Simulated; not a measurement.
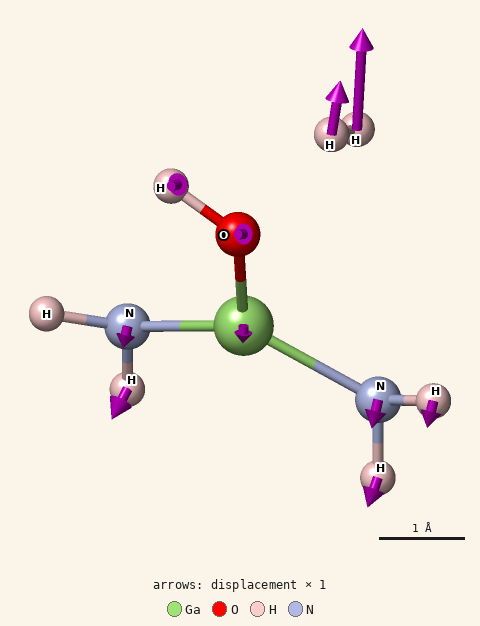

This is a relaxation of GaN2H7O. The starting structure is drawn; purple arrows show the displacements, at their true length. The two geometries are superimposed by the best rigid fit.

The picture is a ball-and-stick view, seen at a tilt.

The run was meant to prepare an end point of a later path (reaction) calculation, from a guessed geometry; whether the relaxed structure still is that end point isn't judged here.

All numbers below come from RKS PBE-D4/def2-SVP. Settings: no spin polarisation; force threshold 0.03 eV/Å; at most 50 steps.

Describe the change and its energy.

Answer. The largest move after the best rigid fit is that of an H atom, 1.27 Å. By element the largest moves are H 1.27 Å, N 0.35 Å, O 0.31 Å, Ga 0.22 Å. Among the contacts that change: H–H 0.724 → 0.773 Å, Ga–O 1.802 → 1.815 Å. After 12 accepted moves (13 points after the start) the energy has fallen by 2.51 kcal/mol. The largest force component goes from 1.6 to 0.023 eV/Å. The line search rejected the trial step at point 10 of the run, counted from 0. The forces were under the threshold at step 9 (counted from 0), but the run went on from there. Cost: 46 s on 2 threads of Arm Neoverse N1, with other jobs on the host, peak memory 0.15 GiB.

Limits of the set-up: the start holds two separate molecules, 2.2 Å apart at their closest, whose relative position is a soft coordinate.
